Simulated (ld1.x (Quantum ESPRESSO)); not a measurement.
# Pseudopotential generation for W: PAW, LDA (PW92)

Aim: build the potential from the settings below, then test how well it stands in for the atom: other configurations, scattering, ghost states and the plane-wave cutoff that it needs.

Method: ld1.x (Quantum ESPRESSO) 7.5, LDA (PW92), scalar-relativistic.

**1. Settings**

Typed settings, in words:

| Quantity | Value |
| --- | --- |
| element | tungsten (W, Z = 74) |
| type | PAW |
| frozen core | [Kr] 4d10 4f14 |
| valence charge | 14 |
| reference configuration | 5s2 5p6 5d4 6s2 6p0 |
| partial waves | 5s (bound): rcut 1.55, rcutus 1.90 bohr; 6s (bound): rcut 1.55, rcutus 1.90 bohr; 5p (bound): rcut 1.95, rcutus 2.30 bohr; 6p (bound, empty): rcut 1.95, rcutus 2.30 bohr; 5d (bound): rcut 1.75, rcutus 2.05 bohr; 5d channel at 0.05 Ry: rcut 1.75, rcutus 2.05 bohr |
| local potential | all-electron potential smoothed inside 1.45 bohr (lloc = -1) |
| core correction | Bessel-smoothed model core, default radius (core density twice the valence density) |
| augmentation charge | PSQ, inside the norm-conserving radii |

The nodes and maxima of the atom's own shells, from an earlier all-electron run, set the scale for the radii.

All-electron outer shells of the reference configuration (LDA (PW92), scalar-relativistic, ld1.x):

```csv
shell,level (eV),outermost node (bohr),outermost maximum (bohr)
4d,-238.25,0.22,0.45
5s,-79.30,0.53,0.96
5p,-43.39,0.57,1.09
4f,-33.46,–,0.43
6s,-5.90,1.28,2.64
5d,-4.68,0.63,1.50
6p,-1.46,1.54,3.75
```

**2. Generation**

W.in reads:

```
 &input
   title='W', zed=74., rel=1, dft='PW', iswitch=3,
   config='[Xe] 4f14 5d4 6s2 6p0',
   nld=3, rlderiv=2.50, eminld=-8.0, emaxld=5.0, deld=0.04
 /
 &inputp
   pseudotype=3, lpaw=.true., tm=.true., lloc=-1, rcloc=1.45,
   nlcc=.true., new_core_ps=.true.,
   which_augfun='PSQ', rmatch_augfun_nc=.true.,
   file_pseudopw='W.UPF', file_wfcaegen='ae.wfc', file_wfcncgen='nc.wfc', file_beta='beta', file_chi='chi', file_wfcusgen='us.wfc'
 /
6
5S  1  0   2.00   0.00  1.55  1.90  0.0
6S  2  0   2.00   0.00  1.55  1.90  0.0
5P  2  1   6.00   0.00  1.95  2.30  0.0
6P  3  1   0.00   0.00  1.95  2.30  0.0
5D  3  2   4.00   0.00  1.75  2.05  0.0
5D  3  2   0.00   0.05  1.75  2.05  0.0
 &test
   configts(1)='5s2 5p6 5d4 6s2 6p0'
 /
```

Command:

```sh
$ ld1.x < W.in > W.out
```

Output in W.out (without the banner and most projector matrices):

```text
     Program LD1 v.7.5
     --------------------------- All-electron run ----------------------------

     W
     scalar relativistic calculation

     atomic number is 74.00
     dft =PW   lsd =0 sic =0 latt =0  beta=0.20 tr2=1.0E-14
     Exchange-correlation= PW
                           (   1   4   0   0   0   0   0)
     mesh =1273 r(mesh) =  99.08072 a.u. xmin = -7.00 dx = 0.01250
     1 Ry =  13.60569312 eV, c = 137.03599908

     n l     nl                  e(Ry)          e(Ha)          e(eV)
     1 0     1S 1( 2.00)     -5103.7240     -2551.8620    -69439.7028
     2 0     2S 1( 2.00)      -880.9785      -440.4892    -11986.3226
     2 1     2P 1( 6.00)      -770.7235      -385.3618    -10486.2276
     3 0     3S 1( 2.00)      -202.8579      -101.4290     -2760.0225
     3 1     3P 1( 6.00)      -170.2140       -85.1070     -2315.8792
     4 0     4S 1( 2.00)       -41.7991       -20.8996      -568.7063
     4 1     4P 1( 6.00)       -31.0871       -15.5435      -422.9614
     3 2     3D 1(10.00)      -132.6099       -66.3050     -1804.2500
     5 0     5S 1( 2.00)        -5.8283        -2.9142       -79.2981
     5 1     5P 1( 6.00)        -3.1888        -1.5944       -43.3859
     4 2     4D 1(10.00)       -17.5113        -8.7557      -238.2538
     4 3     4F 1(14.00)        -2.4594        -1.2297       -33.4614
     5 2     5D 1( 4.00)        -0.3439        -0.1720        -4.6793
     6 0     6S 1( 2.00)        -0.4339        -0.2169        -5.9032
     6 1     6P 1( 0.00)        -0.1075        -0.0538        -1.4629

     final scf error:  9.5E-15 reached in  31 iterations

     Etot =  -32266.189607 Ry,  -16133.094803 Ha, -439003.874037 eV

     Ekin =   35550.584431 Ry,   17775.292216 Ha,  483690.342117 eV
     Encl =  -79801.972058 Ry,  -39900.986029 Ha,-1085761.142435 eV
     Eh   =   12611.759538 Ry,    6305.879769 Ha,  171591.730010 eV
     Exc  =    -626.561517 Ry,    -313.280759 Ha,   -8524.803730 eV

     normalization and overlap integrals

     s(1S/1S) =  1.000000  <r> =   0.0184  <r2> =    0.0005  r(max) =   0.0115
     s(2S/2S) =  1.000000  <r> =   0.0776  <r2> =    0.0071  r(max) =   0.0661
     s(2P/2P) =  1.000000  <r> =   0.0695  <r2> =    0.0059  r(max) =   0.0541
     s(3S/3S) =  1.000000  <r> =   0.2012  <r2> =    0.0463  r(max) =   0.1865
     s(3P/3P) =  1.000000  <r> =   0.2014  <r2> =    0.0470  r(max) =   0.1842
     s(4S/4S) =  1.000000  <r> =   0.4498  <r2> =    0.2284  r(max) =   0.4204
     s(4P/4P) =  1.000000  <r> =   0.4783  <r2> =    0.2603  r(max) =   0.4419
     s(3D/3D) =  1.000000  <r> =   0.1824  <r2> =    0.0390  r(max) =   0.1490
     s(5S/5S) =  1.000000  <r> =   1.0662  <r2> =    1.2782  r(max) =   0.9593
     s(5P/5P) =  1.000000  <r> =   1.2492  <r2> =    1.7719  r(max) =   1.0870
     s(4D/4D) =  1.000000  <r> =   0.5116  <r2> =    0.3034  r(max) =   0.4531
     s(4F/4F) =  1.000000  <r> =   0.6078  <r2> =    0.4644  r(max) =   0.4257
     s(5D/5D) =  1.000000  <r> =   2.0692  <r2> =    5.2456  r(max) =   1.5045
     s(6S/6S) =  1.000000  <r> =   3.1581  <r2> =   11.3922  r(max) =   2.6404
     s(6P/6P) =  1.000000  <r> =   4.7126  <r2> =   26.0015  r(max) =   3.7469

     ------------------------ End of All-electron run ------------------------

     --------------------- Generating PAW atomic setup --------------------

      Generating local potential from pseudized AE potential:
      Matching radius rcloc =   1.4500

      Local pseudo, rcloc= 1.449 Estimated cut-off energy=    11.93 Ry

      Computing core charge for nlcc:

       r > 0.85 : true rho core
      Core charge pseudized with two Bessel functions
      Integrated core pseudo-charge :  29.01
      Wfc-us  5S rcutus= 1.908  Estimated cut-off energy=    15.63 Ry
      Wfc-us  6S rcutus= 1.908  Estimated cut-off energy=    31.81 Ry
      Wfc-us  5P rcutus= 2.273  Estimated cut-off energy=    16.98 Ry
      Wfc-us  6P rcutus= 2.273  Estimated cut-off energy=    31.82 Ry
      Wfc-us  5D rcutus= 2.056  Estimated cut-off energy=    27.04 Ry
      Wfc-us  5D rcutus= 2.056  Estimated cut-off energy=    28.41 Ry

     Required augmentation: PSQ   radius:    2.300000

     Q pseudized with Bessel functions
     Expected ecutrho=     124.7102 due to l1=  2   l2=  2

     Estimated PAW energy = -740.574618 Ryd

     The PAW screened D coefficients
     8.96772     7.48620     0.00000     0.00000     0.00000     0.00000
     7.48620     4.84879     0.00000     0.00000     0.00000     0.00000
     0.00000     0.00000    -0.48315     1.78415     0.00000     0.00000
     0.00000     0.00000     1.78415     1.41607     0.00000     0.00000
     0.00000     0.00000     0.00000     0.00000     0.25073     0.18118
     0.00000     0.00000     0.00000     0.00000     0.18118     0.13210

     The PAW descreened D coefficients (US)
     2.43903     0.18412     0.00000     0.00000     0.00000     0.00000
     0.18412    -1.56162     0.00000     0.00000     0.00000     0.00000
     0.00000     0.00000     4.63016    -0.16974     0.00000     0.00000
     0.00000     0.00000    -0.16974    -2.58718     0.00000     0.00000
     0.00000     0.00000     0.00000     0.00000     1.07468     0.78216
     0.00000     0.00000     0.00000     0.00000     0.78216     0.57273

     ------------------- End of pseudopotential generation -------------------

     [... the all-electron block is printed once more ...]


     Computing logarithmic derivative in   2.49604
     Computing logarithmic derivative in   2.49604
     Computing the partial wave expansion
     R is outside the sphere for l=    0 j= 0.00
     R is outside the sphere for l=    0 j= 0.00
     R is outside the sphere for l=    1 j= 0.00
     R is outside the sphere for l=    1 j= 0.00
     R is outside the sphere for l=    2 j= 0.00
     R is outside the sphere for l=    2 j= 0.00

     ---------------------- Testing the pseudopotential ----------------------

     W
     scalar relativistic calculation

     atomic number is 74.00   valence charge is 14.00
     dft = SLA  PW   NOGX NOGC   lsd =0 sic =0 latt =0  beta=0.20 tr2=1.0E-14
     mesh =1273 r(mesh) =  99.08072 xmin = -7.00 dx = 0.01250

     n l     nl             e AE (Ry)        e PS (Ry)    De AE-PS (Ry)
     1 0     5S   1( 2.00)       -5.82830       -5.82826       -0.00004
     2 1     5P   1( 6.00)       -3.18880       -3.18877       -0.00004
     3 2     5D   1( 4.00)       -0.34392       -0.34390       -0.00002
     2 0     6S   1( 2.00)       -0.43387       -0.43387       -0.00001
     3 1     6P   1( 0.00)       -0.10752       -0.10752       -0.00000

     eps = 3.1E-16  iter =  6

     Etot =  -32266.189607 Ry,  -16133.094803 Ha, -439003.874037 eV
     Etotps =  -740.574615 Ry,    -370.287308 Ha,  -10076.030951 eV

     Ekin =     258.280156 Ry,     129.140078 Ha,    3514.080548 eV
     Encl =    -479.896948 Ry,    -239.948474 Ha,   -6529.330612 eV
     Ehrt =     107.603757 Ry,      53.801879 Ha,    1464.023702 eV
     Ecxc =    -626.561581 Ry,    -313.280790 Ha,   -8524.804590 eV
     (Ecc =    -106.891652 Ry,     -53.445826 Ha,   -1454.335010 eV)

     ---------------------- End of pseudopotential test ----------------------
```

Run time: 3.1 s. Hardware: 1 thread of Neoverse-V1, shared host. This counts the later configuration tests of the new file too.

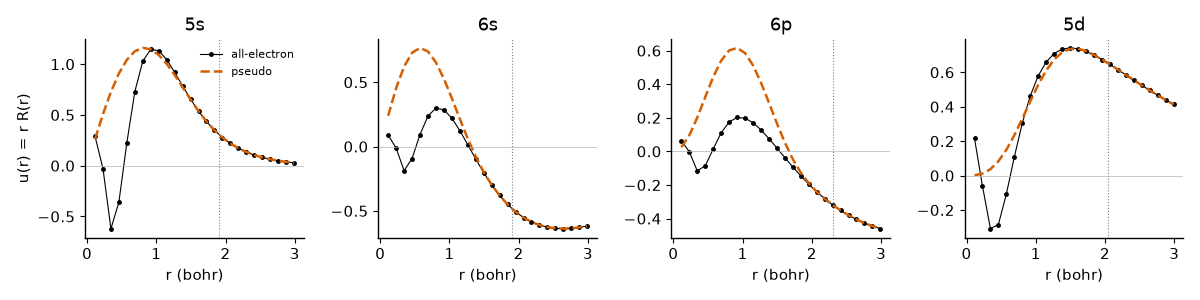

Bound waves of the atom and their pseudo partners (5s, 6s, 6p, 5d), with the matching radii dotted. The curves join 26 sampled radii, too few to resolve the innermost nodes.

[end of part 1 of 2]
